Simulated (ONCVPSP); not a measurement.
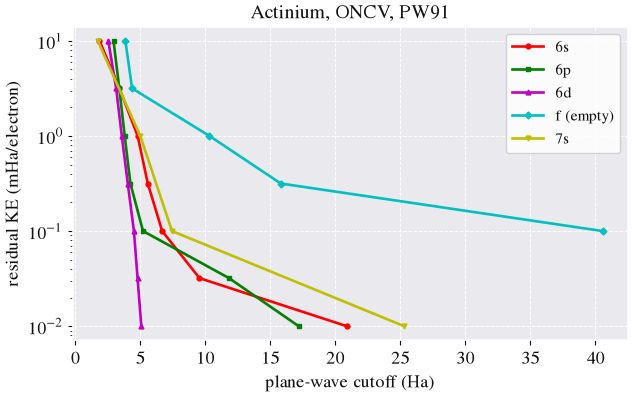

Residual kinetic energy of the pseudo-waves (the first of each channel, and further valence shells) beyond the plane-wave cutoff, as the generator prints it.

Input of ONCVPSP 4.0.1:

```
# ATOM AND REFERENCE CONFIGURATION
# atsym  z   nc   nv     iexc    psfile
  Ac 89.00   13    4  -109134      upf
#
#   n    l    f
    1    0    2.00
    2    0    2.00
    2    1    6.00
    3    0    2.00
    3    1    6.00
    3    2   10.00
    4    0    2.00
    4    1    6.00
    4    2   10.00
    4    3   14.00
    5    0    2.00
    5    1    6.00
    5    2   10.00
    6    0    2.00
    6    1    6.00
    6    2    1.00
    7    0    2.00
#
# PSEUDOPOTENTIAL AND OPTIMIZATION
# lmax
    3
#
#   l,   rc,      ep,       ncon, nbas, qcut
    0    2.75    0.00    4    8    3.70
    1    3.20    0.00    5    8    3.30
    2    4.00    0.00    3    7    3.50
    3    4.20    0.23    3    7    2.90
#
# LOCAL POTENTIAL
# lloc, lpopt,  rc(5),   dvloc0
    4    5    1.95   -1.00
#
# VANDERBILT-KLEINMAN-BYLANDER PROJECTORs
# l, nproj, debl
    0    2    2.40
    1    2    2.10
    2    2    2.50
    3    2    3.00
#
# MODEL CORE CHARGE
# icmod, fcfact, rcfact
    3    4.00    1.20
#
# LOG DERIVATIVE ANALYSIS
# epsh1, epsh2, depsh
   -3.00    5.00    0.02
#
# OUTPUT GRID
# rlmax, drl
    6.00    0.01
#
# TEST CONFIGURATIONS
# ncnf
    4
# nvcnf
#   n    l    f
    4
    6    0    2.00
    6    1    6.00
    6    2    1.00
    7    0    1.00
#
    4
    6    0    2.00
    6    1    6.00
    6    2    1.00
    7    0    0.00
#
    4
    6    0    2.00
    6    1    6.00
    6    2    0.00
    7    0    0.00
#
    4
    6    0    2.00
    6    1    6.00
    6    2    1.00
    7    0    1.50
#
```

Launched with:
```bash
oncvpsp.x < Ac.dat > Ac.out
```

Functional and relativity: PW91, scalar-relativistic.

In the f channel the program set the typed energies aside and used -0.000, 3.000 Ha.

Question: Which cutoffs does the potential need for its occupied states?

Answer: 5.0 Ha for 1 mHa and 7.5 Ha for 0.1 mHa per electron. The first is set by 7s.

Question: Which wave is the hardest at 1 mHa per electron, and which settings govern it?

Answer: f (empty), with rc = 4.20 bohr and qcut = 2.9 1/bohr. The optimisation minimises, but can't always remove, the kinetic energy above qcut²/2 = 4.2 Ha, and a larger rc would as a rule soften the wave at some cost in transferability.

Question: Read the cutoffs for an error of 1 mHa per electron.

Answer: f (empty): 10 Ha; 7s: 5.0 Ha; 6s: 4.8 Ha; 6p: 3.8 Ha; 6d: 3.6 Ha.

Timing: the ONCVPSP run behind this needed 8.3 s on one thread (processor not recorded).
